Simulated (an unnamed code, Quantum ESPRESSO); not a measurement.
# 2H-WSeTe, 1 layer: biaxial strain by an ASE script, part 2 of 2

Aim: band edges, gap and stiffness of 2H-WSeTe, 1 layer under biaxial strain.

Quantum ESPRESSO 7.5; plane-wave DFT, PBE, GBRV ultrasoft pseudopotentials; geometry by the unnamed code with PAW datasets.

So far: The starting structure; Geometry from the unnamed code.

### Step 3. Running the series

Under ESM bc1 levels count from the vacuum, or from the mean of the two vacuum levels where the sheet has a dipole, so band edges at unlike strains can be compared.

Level of this step: plane-wave DFT, PBE, GBRV ultrasoft pseudopotentials (Quantum ESPRESSO 7.5).

run.py

```python
import json
import numpy as np
from ase import Atoms
from ase.calculators.espresso import Espresso, EspressoProfile

profile = EspressoProfile(command='mpirun -n 2 pw.x -nk 2', pseudo_dir='../pseudo')
pseudopotentials = {'Se': 'se_pbe_v1.uspp.F.UPF', 'Te': 'te_pbe_v1.uspp.F.UPF', 'W': 'w_pbe_v1.2.uspp.F.UPF'}
system = {'ecutwfc': 40, 'ecutrho': 200, 'occupations': 'smearing', 'smearing': 'fd', 'degauss': 0.002}


def calculator(name, kpts, **extra):
    data = dict(control=dict(tprnfor=True, verbosity='high', disk_io='none'),
                system=system | extra,
                electrons=dict(conv_thr=1e-09, mixing_beta=0.4, mixing_mode='plain',
                               electron_maxstep=100))
    return Espresso(profile=profile, directory=name, pseudopotentials=pseudopotentials, kpts=kpts, input_data=data)


def centre(atoms):
    z = atoms.positions[:, 2]
    atoms.positions[:, 2] -= (z.max() + z.min()) / 2  # ESM wants the slab about z = 0
    return atoms

sheet = Atoms(
    ['Te', 'W', 'Se'],
    scaled_positions=[
        [0.3333333333, 0.6666666667, 0.4073733447],
        [0.0000000000, 0.0000000000, 0.5066837491],
        [0.3333333333, 0.6666666667, 0.5927921433]],
    cell=[
        [3.437015159627, 0.000000000000, 0.000000000000],
        [-1.718507579814, 2.976542441429, 0.000000000000],
        [0.000000000000, 0.000000000000, 18.857546756100]],
    pbc=True)

rows = []
for strain in [-0.03, -0.015, 0.0, 0.015, 0.03]:
    atoms = sheet.copy()
    atoms.set_cell(sheet.cell.array * [[1 + strain], [1 + strain], [1]], scale_atoms=True)
    atoms = centre(atoms)
    atoms.calc = calculator(f's{strain:+.3f}', (12, 12, 1), assume_isolated='esm', esm_bc='bc1', nbnd=17)
    energy = atoms.get_potential_energy()
    levels = np.array([atoms.calc.get_eigenvalues(kpt=i) for i in range(len(atoms.calc.get_ibz_k_points()))])
    top, bottom = levels[:, 12].max(), levels[:, 13].min()
    direct = (levels[:, 13] - levels[:, 12]).min()
    rows.append([strain, energy, top, bottom, direct])
    print(f'strain {strain:+.3f}: E = {energy:.5f} eV, valence top {top:.3f}, conduction bottom {bottom:.3f}, '
          f'gap {bottom - top:.3f}, least direct gap {direct:.3f} eV')

x, energy, top, bottom, direct = np.array(rows).T
area = np.linalg.norm(np.cross(*sheet.cell[:2]))
stiffness = np.polyfit(x, energy, 2)[0] / area * 16.0218  # C11 + C12, heights clamped
print(f'valence and conduction edges move by {np.polyfit(x, top, 1)[0]:.2f} and {np.polyfit(x, bottom, 1)[0]:.2f} eV per unit biaxial strain')
print(f'C11 + C12 with clamped heights: {stiffness:.1f} N/m')
json.dump(dict(rows=rows, stiffness=stiffness), open('result.json', 'w'))
```

On the command line:

```console
$ OMP_NUM_THREADS=1 python run.py
```

Log:

```text
strain -0.030: E = -3119.60841 eV, valence top -4.881, conduction bottom -3.384, gap 1.498, least direct gap 1.669 eV
strain -0.015: E = -3119.69624 eV, valence top -4.894, conduction bottom -3.408, gap 1.485, least direct gap 1.501 eV
strain +0.000: E = -3119.72967 eV, valence top -4.912, conduction bottom -3.561, gap 1.351, least direct gap 1.351 eV
strain +0.015: E = -3119.71449 eV, valence top -4.935, conduction bottom -3.717, gap 1.218, least direct gap 1.218 eV
strain +0.030: E = -3119.65644 eV, valence top -4.963, conduction bottom -3.862, gap 1.101, least direct gap 1.101 eV
valence and conduction edges move by -1.37 and -8.44 eV per unit biaxial strain
C11 + C12 with clamped heights: 169.2 N/m
```

The input that ASE wrote for the first run, and its log:

```
&CONTROL
   verbosity        = 'high'
   tprnfor          = .true.
   disk_io          = 'none'
   pseudo_dir       = '../pseudo'
/
&SYSTEM
   nbnd             = 17
   ecutwfc          = 40
   ecutrho          = 200
   occupations      = 'smearing'
   degauss          = 0.002
   smearing         = 'fd'
   assume_isolated  = 'esm'
   esm_bc           = 'bc1'
   ntyp             = 3
   nat              = 3
   ibrav            = 0
/
&ELECTRONS
   electron_maxstep = 100
   conv_thr         = 1e-09
   mixing_mode      = 'plain'
   mixing_beta      = 0.4
/
&IONS
/
&CELL
/
&FCP
/
&RISM
/
ATOMIC_SPECIES
Te 127.6 te_pbe_v1.uspp.F.UPF
W 183.84 w_pbe_v1.2.uspp.F.UPF
Se 78.971 se_pbe_v1.uspp.F.UPF

K_POINTS automatic
12 12 1  0 0 0

CELL_PARAMETERS angstrom
3.33390470483819 0.00000000000000 0.00000000000000
-1.66695235241958 2.88724616818613 0.00000000000000
0.00000000000000 0.00000000000000 18.85754675610000

ATOMIC_POSITIONS angstrom
Te -0.0000000002 1.9248307789 -1.7482718320  
W 0.0000000000 0.0000000000 0.1244787623  
Se -0.0000000002 1.9248307789 1.7482718320
```

```text
Program PWSCF v.7.5 starts
[citation notice left out]

     Parallel version (MPI & OpenMP), running on       2 processor cores
     Number of MPI processes:                 2
     Threads/MPI process:                     1

     MPI processes distributed on     1 nodes
[... 1 line left out ...]

Warning: card &CELL ignored
Warning: card &FCP ignored
Warning: card &RISM ignored

     Current dimensions of program PWSCF are:
     Max number of different atomic species (ntypx) = 10
     Max number of k-points (npk) =  40000
     Max angular momentum in pseudopotentials (lmaxx) =  4
     Message from routine setup:
     using ibrav=0 with symmetry is DISCOURAGED, use correct ibrav instead

     K-points division:     npool     =       2
     Subspace diagonalization in iterative solution of the eigenvalue problem:
     a serial algorithm will be used

     G-vector sticks info
     --------------------
     sticks:   dense  smooth     PW     G-vecs:    dense   smooth      PW
     Sum         547     433    127                58379    41927    6913

     Using Slab Decomposition

     bravais-lattice index     =            0
     lattice parameter (alat)  =       6.3002  a.u.
     unit-cell volume          =    1224.9512 (a.u.)^3
     number of atoms/cell      =            3
     number of atomic types    =            3
     number of electrons       =        26.00
     number of Kohn-Sham states=           17
     kinetic-energy cutoff     =      40.0000  Ry
     charge density cutoff     =     200.0000  Ry
     scf convergence threshold =      1.0E-09
     mixing beta               =       0.4000
     number of iterations used =            8  plain     mixing
     Exchange-correlation= SLA  PW   PBE  PBE
                           (   1   4   3   4   0   0   0)

     Effective Screening Medium Method
     =================================
     Boundary Conditions: Vacuum-Slab-Vacuum
     total charge in unit cell        =   0.0000
     grid points for fit at edges     =        4

[... 10 lines left out ...]
     PseudoPot. # 1 for Te read from file:
     ../pseudo/te_pbe_v1.uspp.F.UPF
     Pseudo is Ultrasoft + core correction, Zval =  6.0
     Generated by new atomic code, or converted to UPF format
     Using radial grid of  891 points,  5 beta functions with:
                l(1) =   0
                l(2) =   0
                l(3) =   1
                l(4) =   1
                l(5) =   2
     Q(r) pseudized with  6 coefficients,  rinner =    1.800   1.800   1.800
                                                       1.800   1.800

     PseudoPot. # 2 for W  read from file:
     ../pseudo/w_pbe_v1.2.uspp.F.UPF
     Pseudo is Ultrasoft + core correction, Zval = 14.0
     Generated by new atomic code, or converted to UPF format
     Using radial grid of  923 points,  8 beta functions with:
                l(1) =   0
                l(2) =   0
                l(3) =   0
[... 479 lines left out ...]

          k = 0.0000 0.0000 0.0000 (  5243 PWs)   bands (ev):

   -78.7198 -43.0112 -42.8525 -42.8525 -19.2329 -17.7813 -11.0335  -7.3790
    -7.0247  -7.0247  -5.5892  -5.5892  -5.2543  -1.7397  -1.7396  -0.8626
    -0.8626

     occupation numbers
     1.0000   1.0000   1.0000   1.0000   1.0000   1.0000   1.0000   1.0000
     1.0000   1.0000   1.0000   1.0000   1.0000   0.0000   0.0000   0.0000
     0.0000

[... 144 lines left out ...]

     the Fermi energy is    -4.1559 ev

!    total energy              =    -229.28700923 Ry
     estimated scf accuracy    <          3.5E-10 Ry
     smearing contrib. (-TS)   =      -0.00000000 Ry
     internal energy E=F+TS    =    -229.28700923 Ry

     The total energy is F=E-TS. E is the sum of the following terms:
     one-electron contribution =     666.37560831 Ry
     hartree contribution      =    -337.55828379 Ry
     xc contribution           =     -85.57902104 Ry
     ewald contribution        =    -472.52531271 Ry

     convergence has been achieved in  20 iterations

     negative rho (up, down):  6.884E-02 0.000E+00

     Forces acting on atoms (cartesian axes, Ry/au):

     atom    1 type  1   force =     0.00000000    0.00000000   -0.03466648
     atom    2 type  2   force =     0.00000000    0.00000000    0.00757508
     atom    3 type  3   force =     0.00000000    0.00000000    0.02710864
     The non-local contrib.  to forces
     atom    1 type  1   force =     0.00000000   -0.00000000   -0.02931184
     atom    2 type  2   force =     0.00000000   -0.00000000   -0.06804074
     atom    3 type  3   force =     0.00000000    0.00000000   -0.32981976
     The ionic contribution  to forces
     atom    1 type  1   force =     0.00000000   -0.00000000  -42.47245833
     atom    2 type  2   force =    -0.00000000    0.00000000    0.93891400
     atom    3 type  3   force =     0.00000000   -0.00000000   41.53354433
     The local contribution  to forces
     atom    1 type  1   force =     0.00000000   -0.00000000   42.48667847
     atom    2 type  2   force =    -0.00000000    0.00000000   -0.86040657
     atom    3 type  3   force =     0.00000000   -0.00000000  -41.21163007
     The core correction contribution to forces
     atom    1 type  1   force =    -0.00000000    0.00000000   -0.01957003
     atom    2 type  2   force =     0.00000000   -0.00000000   -0.00278044
     atom    3 type  3   force =    -0.00000000    0.00000000    0.03502054
     The Hubbard contrib.    to forces
     atom    1 type  1   force =     0.00000000    0.00000000    0.00000000
     atom    2 type  2   force =     0.00000000    0.00000000    0.00000000
     atom    3 type  3   force =     0.00000000    0.00000000    0.00000000
     The SCF correction term to forces
     atom    1 type  1   force =    -0.00000000   -0.00000000   -0.00000474
     atom    2 type  2   force =     0.00000000    0.00000000   -0.00011117
     atom    3 type  3   force =    -0.00000000   -0.00000000   -0.00000640

     Total force =     0.044655     Total SCF correction =     0.000111
     Message from routine punch:
     Nothing written, as per user request (disk_io='none')

[... 1 line left out ...]

[... 1 line left out ...]

[... 1 line left out ...]

[... 3 lines left out ...]

[... 1 line left out ...]

[... 2 lines left out ...]

[... 1 line left out ...]

[... 1 line left out ...]

=------------------------------------------------------------------------------=
   JOB DONE.
=------------------------------------------------------------------------------=
```

Numbers from this step:

| Quantity | Value |
| --- | --- |
| biaxial stiffness | 169.2 N/m |

Band edge from the vacuum level against biaxial strain:

| biaxial strain (%) | valence top (eV) | conduction bottom (eV) |
| --- | --- | --- |
| -3.00 | -4.88 | -3.38 |
| -1.50 | -4.89 | -3.41 |
| 0.00 | -4.91 | -3.56 |
| 1.50 | -4.94 | -3.72 |
| 3.00 | -4.96 | -3.86 |

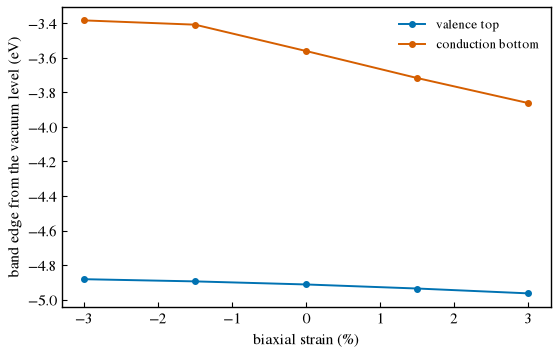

Band edge from the vacuum level against biaxial strain.

The gap by biaxial strain:

| biaxial strain (%) | on the mesh (eV) | least direct (eV) |
| --- | --- | --- |
| -3.00 | 1.50 | 1.67 |
| -1.50 | 1.49 | 1.50 |
| 0.00 | 1.35 | 1.35 |
| 1.50 | 1.22 | 1.22 |
| 3.00 | 1.10 | 1.10 |

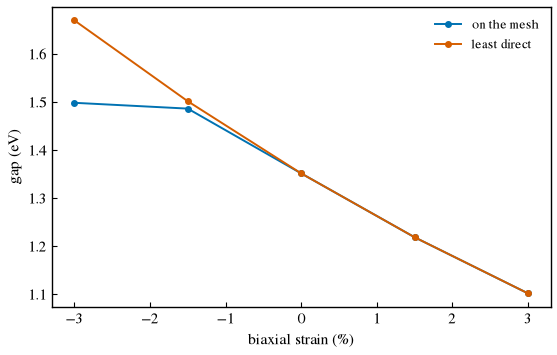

Gap against biaxial strain.

Energy over the lowest against biaxial strain:

| biaxial strain (%) | energy over the lowest (meV) |
| --- | --- |
| -3.00 | 121 |
| -1.50 | 33.4 |
| 0.00 | 0 |
| 1.50 | 15.2 |
| 3.00 | 73.2 |

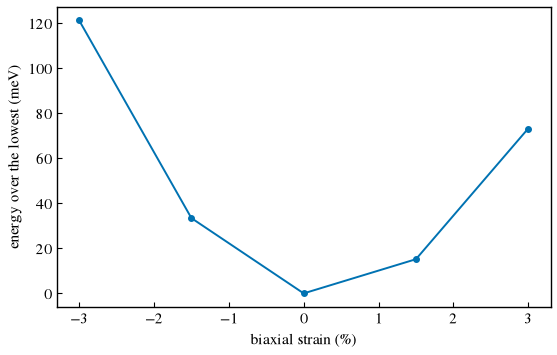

Energy over the lowest against biaxial strain.

### Step 4. The script: vdW-DF-cx, GBRV ultrasoft

Level of this step: plane-wave DFT, vdW-DF-cx, GBRV ultrasoft pseudopotentials made under PBE (Quantum ESPRESSO 7.5). input_dft overrides the functional of the files.

run.py is the input of step 3 with these lines changed:

```diff
@@ -7,3 +7,3 @@
 pseudopotentials = {'Se': 'se_pbe_v1.uspp.F.UPF', 'Te': 'te_pbe_v1.uspp.F.UPF', 'W': 'w_pbe_v1.2.uspp.F.UPF'}
-system = {'ecutwfc': 40, 'ecutrho': 200, 'occupations': 'smearing', 'smearing': 'fd', 'degauss': 0.002}
+system = {'ecutwfc': 40, 'ecutrho': 200, 'input_dft': 'vdw-df-cx', 'occupations': 'smearing', 'smearing': 'fd', 'degauss': 0.002}
```

On the command line:

```console
$ OMP_NUM_THREADS=1 python run.py
```

Log:

```text
strain -0.030: E = -3114.32968 eV, valence top -5.049, conduction bottom -3.545, gap 1.505, least direct gap 1.663 eV
strain -0.015: E = -3114.37337 eV, valence top -5.061, conduction bottom -3.568, gap 1.493, least direct gap 1.496 eV
strain +0.000: E = -3114.36407 eV, valence top -5.077, conduction bottom -3.730, gap 1.347, least direct gap 1.347 eV
strain +0.015: E = -3114.30746 eV, valence top -5.099, conduction bottom -3.885, gap 1.215, least direct gap 1.215 eV
strain +0.030: E = -3114.20997 eV, valence top -5.126, conduction bottom -4.027, gap 1.099, least direct gap 1.099 eV
valence and conduction edges move by -1.27 and -8.54 eV per unit biaxial strain
C11 + C12 with clamped heights: 163.9 N/m
```

Numbers from this step:

```
biaxial stiffness : 163.9 N/m
```

Table of band edge from the vacuum level by biaxial strain:

| biaxial strain (%) | valence top (eV) | conduction bottom (eV) |
| --- | --- | --- |
| -3.00 | -5.05 | -3.54 |
| -1.50 | -5.06 | -3.57 |
| 0.00 | -5.08 | -3.73 |
| 1.50 | -5.10 | -3.88 |
| 3.00 | -5.13 | -4.03 |

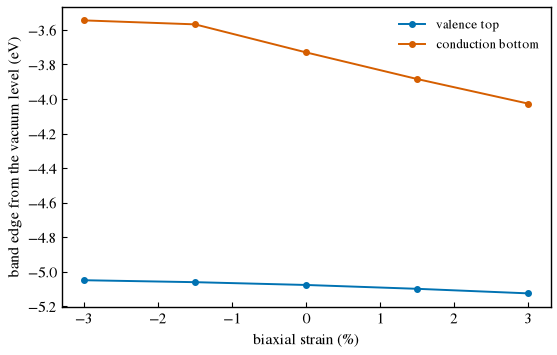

Band edge from the vacuum level against biaxial strain.

The gap by biaxial strain:

| biaxial strain (%) | on the mesh (eV) | least direct (eV) |
| --- | --- | --- |
| -3.00 | 1.50 | 1.66 |
| -1.50 | 1.49 | 1.50 |
| 0.00 | 1.35 | 1.35 |
| 1.50 | 1.21 | 1.21 |
| 3.00 | 1.10 | 1.10 |

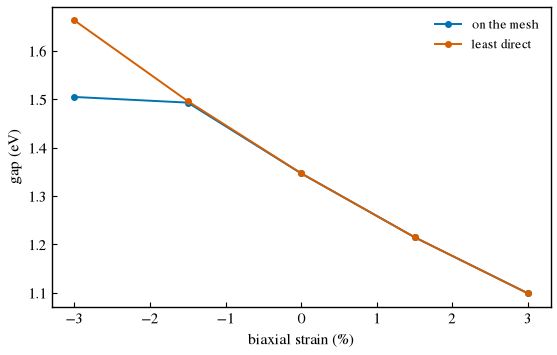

Gap against biaxial strain.

The energy over the lowest by biaxial strain:

| biaxial strain (%) | energy over the lowest (meV) |
| --- | --- |
| -3.00 | 43.7 |
| -1.50 | 0 |
| 0.00 | 9.31 |
| 1.50 | 65.9 |
| 3.00 | 163 |

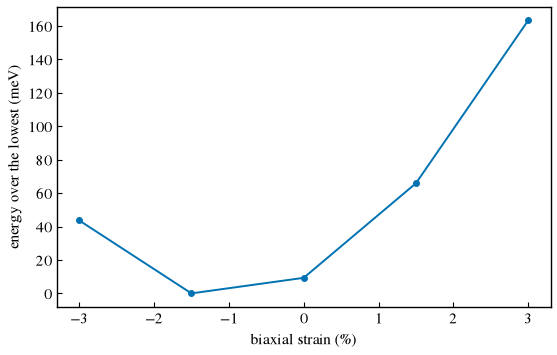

Energy over the lowest against biaxial strain.

### Step 5. By hand

Under equal strain ε in the plane, E = A (C11 + C12) ε². From the points at ±1.5 %: d²E/dε² = (33.43 + 15.18 − 2 × 0.00) meV / 0.015² = 216 eV, and 216/(2 × 10.230 Å²) × 16.02 = 169 N/m.

### Step 6. Summary of results

| Quantity | Value |
| --- | --- |
| C11 + C12, heights clamped, PBE, GBRV ultrasoft | 169 N/m |
| gap on the mesh at zero strain, PBE, GBRV ultrasoft | 1.35 eV |
| valence top below the mean of the two vacuum levels at zero strain, PBE, GBRV ultrasoft | 4.91 eV |
| shift of the valence top per unit biaxial strain, PBE, GBRV ultrasoft | -1.4 eV |
| C11 + C12, heights clamped, vdW-DF-cx, GBRV ultrasoft (made under PBE) | 164 N/m |
| gap on the mesh at zero strain, vdW-DF-cx, GBRV ultrasoft (made under PBE) | 1.35 eV |
| valence top below the mean of the two vacuum levels at zero strain, vdW-DF-cx, GBRV ultrasoft (made under PBE) | 5.08 eV |
| shift of the valence top per unit biaxial strain, vdW-DF-cx, GBRV ultrasoft (made under PBE) | -1.3 eV |

**Reading.** The sheet's biaxial stiffness comes to 169 N/m and its gap at zero strain to 1.35 eV (PBE, GBRV ultrasoft). From −3 % to +3 % the gap on the mesh goes from 1.50 to 1.10 eV; it is direct at some strains and indirect at others. The conduction bottom bends along the series, so the script's straight-line slope describes it poorly. Heights are clamped under strain, which makes a sheet with several atomic planes too stiff. Zero strain is the PBE cell; under vdW-DF-cx the energy is lowest near -1.0 %, so its stiffness is taken away from its own minimum. Semilocal gaps are too small. The sheet carries a dipole, so the two faces have unlike vacuum levels and the zero lies between them. Spin-orbit coupling is left out; depending on the atoms that carry the levels of interest, it can split and shift them by tenths of an eV to an eV or more.

[Logs are printed without paths, hosts, clocks, repeated set-up lines and the standing remarks that a program may print on its own settings, such as how far it seeks lower states.]

[Hosts, paths, dates, database ids (printed as entryN), source tags and the programs' standing remarks are cut or masked in the printed files.]

[Maps of the electrostatic potential energy from the unnamed code leave out the sawtooth potential of an applied field or a dipole correction, so their vacuum need not be flat; planar profiles and work functions include it.]
